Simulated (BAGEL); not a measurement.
**C3H5Al (SMILES [AlH2][CH]1C=C1) at HF/def2-SVP (density fitting with qzvpp-jkfit)**

What is the vertical singlet–triplet gap of C3H5Al at HF/def2-SVP (density fitting with qzvpp-jkfit)? 

The calculation is run with BAGEL 1.2.2.

1 further run of the same task is left out (it didn't finish).

## Step 1: The structure to begin with

C3H5Al: 9 atoms, total charge 0, spin state singlet. As SMILES, `[AlH2][CH]1C=C1`. Geometry: a GFN2-xTB relaxation, a rough one for these elements and not checked as a minimum.

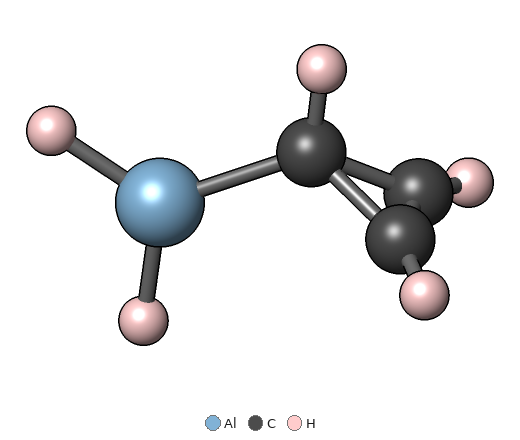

The structure, seen from a chosen angle (aluminium light blue, carbon dark grey, hydrogen pink).

## Step 2: A single-point energy at HF/def2-SVP (density fitting with qzvpp-jkfit)

Contents of calc.json:

```json
{ "bagel" : [

{
  "title" : "molecule",
  "basis" : "svp",
  "df_basis" : "qzvpp-jkfit",
  "angstrom" : true,
  "geometry" : [
    { "atom" : "Al", "xyz" : [   -0.580110,    1.382070,   -0.781980 ] },
    { "atom" : "C", "xyz" : [    0.601920,   -0.073120,   -0.147680 ] },
    { "atom" : "C", "xyz" : [    0.041670,   -1.464120,    0.189410 ] },
    { "atom" : "C", "xyz" : [    0.341310,   -0.741130,    1.214260 ] },
    { "atom" : "H", "xyz" : [   -0.119120,    2.521360,   -1.729280 ] },
    { "atom" : "H", "xyz" : [   -2.063810,    1.447280,   -0.327370 ] },
    { "atom" : "H", "xyz" : [    1.665920,   -0.089190,   -0.447840 ] },
    { "atom" : "H", "xyz" : [   -0.307220,   -2.373390,   -0.235030 ] },
    { "atom" : "H", "xyz" : [    0.419440,   -0.609760,    2.265520 ] }
  ]
},
{
  "title" : "hf"
},
{
  "title" : "print",
  "file" : "orbitals.molden",
  "orbitals" : true
}

]}
```

Run with:

```bash
BAGEL_NUM_THREADS=1 BAGEL calc.json > calc.out
```

Log:

```text
* using 1 threads per process

  ===============================================================
  ===============================================================

  *** Geometry ***

  { "atom" : "Al", "xyz" : [     -1.096249,      2.611734,     -1.477728 ] },
  { "atom" : "C", "xyz" : [      1.137464,     -0.138177,     -0.279075 ] },
  { "atom" : "C", "xyz" : [      0.078745,     -2.766786,      0.357933 ] },
  { "atom" : "C", "xyz" : [      0.644982,     -1.400533,      2.294619 ] },
  { "atom" : "H", "xyz" : [     -0.225104,      4.764680,     -3.267866 ] },
  { "atom" : "H", "xyz" : [     -3.900036,      2.734963,     -0.618640 ] },
  { "atom" : "H", "xyz" : [      3.148133,     -0.168545,     -0.846295 ] },
  { "atom" : "H", "xyz" : [     -0.580562,     -4.485057,     -0.444142 ] },
  { "atom" : "H", "xyz" : [      0.792627,     -1.152279,      4.281212 ] },

  Number of auxiliary basis functions:      443

  Since a DF basis is specified, we compute 2- and 3-index integrals:
    o Being stored without compression. Storage requirement is 0.026 GB

  Number of basis functions:       85
  Number of electrons      :       36

    * METHOD: MOLECULE                             0.55

  *** RHF ***

  === Nuclear Repulsion ===
   126.1482341701

      * DIIS with orbital gradients will be used.

  === RHF iteration (svp) ===
      0       -358.02419883          0.01371824           0.13
      1       -358.12126293          0.00708347           0.15
      2       -358.14096248          0.00127654           0.12
      3       -358.14220565          0.00020100           0.09
      4       -358.14222865          0.00006382           0.10
      5       -358.14223201          0.00001401           0.09
      6       -358.14223227          0.00000349           0.10
      7       -358.14223229          0.00000121           0.14
      8       -358.14223229          0.00000049           0.12
      9       -358.14223229          0.00000014           0.13
     10       -358.14223229          0.00000006           0.14
     11       -358.14223229          0.00000002           0.10
     12       -358.14223229          0.00000001           0.13
    * SCF iteration converged.

    * Permanent dipole moment:
           (   -0.138379,     0.414441,    -0.238937) a.u.

    * METHOD: HF                                   1.99

    * METHOD: PRINT                                0.02

  ===============================================================
```

It took 3.3 s on 1 thread of Intel Xeon at 2.50GHz (Skylake/Cascade Lake), shared host.

## Step 3: The triplet

calc.json: that of step 2 with these lines changed.

```diff
@@ -6,3 +6,3 @@
   "df_basis" : "qzvpp-jkfit",
-  "angstrom" : true,
+  "angstrom" : "true",
   "geometry" : [
@@ -20,3 +20,4 @@
 {
-  "title" : "hf"
+  "title" : "uhf",
+  "nopen" : 2
 },
@@ -25,3 +26,3 @@
   "file" : "orbitals.molden",
-  "orbitals" : true
+  "orbitals" : "true"
 }
```

Run with:

```bash
BAGEL_NUM_THREADS=1 BAGEL calc.json > calc.out
```

Log:

```text
* using 1 threads per process

  ===============================================================
  ===============================================================

  *** Geometry ***

  { "atom" : "Al", "xyz" : [     -1.096249,      2.611734,     -1.477728 ] },
  { "atom" : "C", "xyz" : [      1.137464,     -0.138177,     -0.279075 ] },
  { "atom" : "C", "xyz" : [      0.078745,     -2.766786,      0.357933 ] },
  { "atom" : "C", "xyz" : [      0.644982,     -1.400533,      2.294619 ] },
  { "atom" : "H", "xyz" : [     -0.225104,      4.764680,     -3.267866 ] },
  { "atom" : "H", "xyz" : [     -3.900036,      2.734963,     -0.618640 ] },
  { "atom" : "H", "xyz" : [      3.148133,     -0.168545,     -0.846295 ] },
  { "atom" : "H", "xyz" : [     -0.580562,     -4.485057,     -0.444142 ] },
  { "atom" : "H", "xyz" : [      0.792627,     -1.152279,      4.281212 ] },

  Number of auxiliary basis functions:      443

  Since a DF basis is specified, we compute 2- and 3-index integrals:
    o Being stored without compression. Storage requirement is 0.026 GB

  Number of basis functions:       85
  Number of electrons      :       36

    * METHOD: MOLECULE                             0.53

  *** Open-shell HF ***

  === Nuclear Repulsion ===
   126.1482341701

      * DIIS with orbital gradients will be used.

  === UHF iteration (svp) ===
      0       -357.86913331          0.02816976           0.25
      1       -357.97446529          0.01864609           0.24
      2       -358.00551057          0.01224235           0.24
      3       -358.02453747          0.00241890           0.25
      4       -358.02994922          0.00180871           0.22
      5       -358.03377600          0.00111502           0.22
      6       -358.03628345          0.00029686           0.24
      7       -358.03637668          0.00017021           0.24
      8       -358.03644264          0.00007781           0.25
      9       -358.03645004          0.00002932           0.23
     10       -358.03645122          0.00001436           0.21
     11       -358.03645145          0.00000646           0.21
     12       -358.03645153          0.00000400           0.22
     13       -358.03645157          0.00000196           0.20
     14       -358.03645158          0.00000108           0.22
     15       -358.03645158          0.00000065           0.22
     16       -358.03645158          0.00000034           0.22
     17       -358.03645158          0.00000018           0.24
     18       -358.03645158          0.00000011           0.23
     19       -358.03645158          0.00000006           0.22
     20       -358.03645158          0.00000004           0.24
     21       -358.03645158          0.00000002           0.23
     22       -358.03645158          0.00000002           0.21
     23       -358.03645158          0.00000001           0.22
    * SCF iteration converged.

    * S^2 (UHF) is 2.0303

    * Permanent dipole moment:
           (   -0.208179,     0.202450,    -0.073225) a.u.

    * METHOD: UHF                                  5.87

    * METHOD: PRINT                                0.01

  ===============================================================
```

Run time: 7.2 s. Hardware: 1 thread of Intel Xeon at 2.50GHz (Skylake/Cascade Lake), shared host.

## Step 4: Summary of results

At HF/def2-SVP (density fitting with qzvpp-jkfit):

| quantity | value |
| --- | --- |
| singlet: total energy | -358.14223 Eh |
| singlet: dipole moment | 1.27 D |
| singlet: HOMO energy | -8.92 eV |
| singlet: LUMO energy | 1.53 eV |
| singlet: HOMO–LUMO gap | 10.46 eV |
| triplet: total energy | -358.03645 Eh |
| triplet: dipole moment | 0.76 D |
| triplet: ⟨S²⟩ | 2.030 |
| vertical energy of the triplet above the singlet | 2.878 eV |

**Reading.** At this shape the triplet lies 2.88 eV (278 kJ/mol) above the singlet.
